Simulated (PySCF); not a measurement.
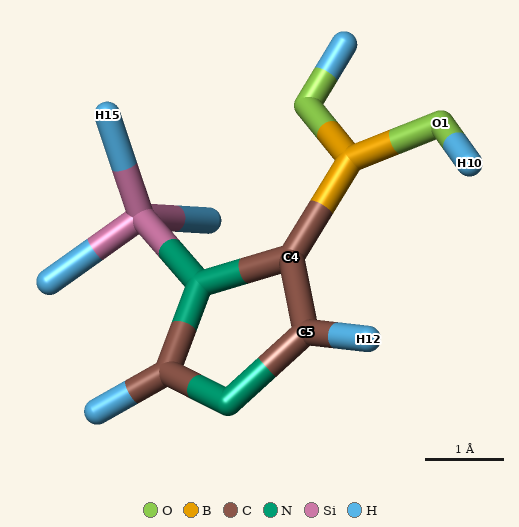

The input geometry (stick view, seen at a tilt; atoms are numbered from 1 in the order of the input).

## Excited-state calculation, with input and output: C3H7BN2O2Si

System: C3H7BN2O2Si.
Method: TDDFT PBE0/def2-SVP, vertical, gas phase, core orbitals frozen in the response (PySCF 2.14.0).

The geometry comes from this level: GFN2-xTB. It belongs to a series of runs on one base structure; here: PBE0/def2-SVP; 6 states; grid level 1; damp 0.1.

The input:
```
{"job": {"kind": "uv", "xc": "PBE0", "basis": "def2-SVP", "nstates": 6, "ntriplets": 5, "tda": false, "scf": {"damp": 0.1}, "grid": 1}, "charge": 0, "multiplicity": 1}
O      2.855123     0.061193     0.499688
B      1.565930    -0.294899     0.260663
O      1.266825    -1.616016     0.154781
C      0.371528     0.664138     0.090983
C      0.216302     2.030718     0.116069
N     -1.080920     2.367260    -0.094438
C     -1.704436     1.233071    -0.244983
N     -0.891655     0.155434    -0.146203
Si    -1.313717    -1.544675    -0.291770
H      3.027761     0.997777     0.570103
H      2.007456    -2.215338     0.256316
H      0.958513     2.790660     0.272589
H     -2.756377     1.144141    -0.429767
H     -1.097105    -2.212691     0.984679
H     -0.672672    -2.107383    -1.473103
H     -2.760154    -1.444446    -0.537018
```

The first line tells a small driver script what to run in PySCF; the rest is the geometry in Å.

Command:
```bash
OMP_NUM_THREADS=1 python <driver script> task.json out
```

What the program printed:
```
damping 0.10 in the first 6 cycles
final grid: 65040 points
cycle   1  E = -691.8568799567  dE =  1.642e+00  |g| = 8.440e-01  |ddm| = 4.407e+00
cycle   2  E = -691.8130280875  dE =  4.385e-02  |g| = 9.796e-01  |ddm| = 1.533e+00
cycle   3  E = -691.7368787990  dE =  7.615e-02  |g| = 1.171e+00  |ddm| = 1.654e+00
cycle   4  E = -691.5195380559  dE =  2.173e-01  |g| = 1.532e+00  |ddm| = 2.146e+00
cycle   5  E = -691.1442962415  dE =  3.752e-01  |g| = 2.027e+00  |ddm| = 2.798e+00
cycle   6  E = -686.9584867463  dE =  4.186e+00  |g| = 4.223e+00  |ddm| = 6.706e+00
cycle   7  E = -653.1227362673  dE =  3.384e+01  |g| = 9.840e+00  |ddm| = 2.291e+01
cycle   8  E = -691.1483430075  dE = -3.803e+01  |g| = 2.035e+00  |ddm| = 2.210e+01
cycle   9  E = -691.4842147427  dE = -3.359e-01  |g| = 1.422e+00  |ddm| = 2.476e+00
cycle  10  E = -691.9805164234  dE = -4.963e-01  |g| = 2.348e-01  |ddm| = 1.353e+00
cycle  11  E = -691.9931443802  dE = -1.263e-02  |g| = 1.283e-01  |ddm| = 3.965e-01
cycle  12  E = -691.9960647524  dE = -2.920e-03  |g| = 5.022e-02  |ddm| = 1.286e-01
cycle  13  E = -691.9966122900  dE = -5.475e-04  |g| = 9.128e-03  |ddm| = 5.182e-02
cycle  14  E = -691.9966313346  dE = -1.904e-05  |g| = 3.109e-03  |ddm| = 1.162e-02
cycle  15  E = -691.9966333863  dE = -2.052e-06  |g| = 1.139e-03  |ddm| = 3.646e-03
cycle  16  E = -691.9966336918  dE = -3.055e-07  |g| = 2.677e-04  |ddm| = 1.368e-03
cycle  17  E = -691.9966337061  dE = -1.432e-08  |g| = 1.278e-04  |ddm| = 3.594e-04
cycle  18  E = -691.9966337099  dE = -3.754e-09  |g| = 3.714e-05  |ddm| = 1.504e-04
cycle  19  E = -691.9966337101  dE = -2.706e-10  |g| = 1.254e-05  |ddm| = 3.713e-05
converged SCF energy = -691.9966337101

Static polarisability (au): isotropic 79.142, principal 51.585 91.666 94.174

Singlet excitations
state   eV       nm        f      main configurations
  1   5.7661    215.0   0.00010   H-1->L 0.99
  2   5.9306    209.1   0.25339   H->L 0.96
  3   6.5204    190.1   0.00041   H->L+1 0.99
  4   6.6586    186.2   0.04586   H-2->L 0.76, H->L+3 0.22
  5   7.0393    176.1   0.00080   H->L+2 0.96
  6   7.2465    171.1   0.00702   H-1->L+3 0.96

Triplet excitations (Tamm-Dancoff, eV): 4.0141 5.6237 5.6523 5.9032 6.1710
```

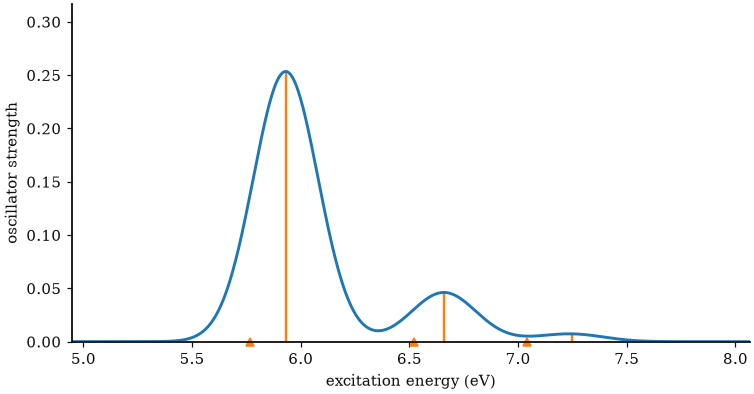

Computed excitations as sticks (degenerate states added up, dark ones marked on the axis), with a Gaussian envelope of 0.35 eV full width at half maximum, scaled to the tallest. Of the 6 states the lowest lies at 5.77 eV (f = 0.000); the strongest line is at 5.93 eV, or 209 nm (f = 0.253).

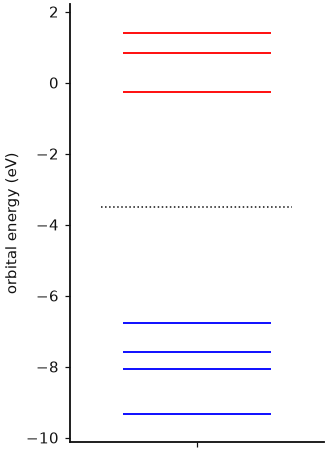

Orbital energies near the frontier; the dotted line parts filled from empty levels, and levels within 0.02 eV of each other stand side by side. Highest filled −6.76 eV, lowest empty −0.27 eV, 6.49 eV apart.

Results in brief:

| quantity | value |
| --- | --- |
| outcome | converged |
| total energy | −691.996634 hartree |
| HOMO | −6.76 eV |
| LUMO | −0.27 eV |
| dipole moment | 3.12 D |
| mean polarisability | 79.14 a.u. |
| lowest singlet excitation | 5.77 eV |
| hardware | 1 CPU thread, shared host |
| wall time | 35 s |
| peak memory | 0.83 GiB |

Remarks:

Settings chosen away from the usual ones: PBE0/def2-SVP; 6 states; grid level 1; damp 0.1.

Hardware: one thread of Arm Neoverse V1. The machine was shared with other jobs.
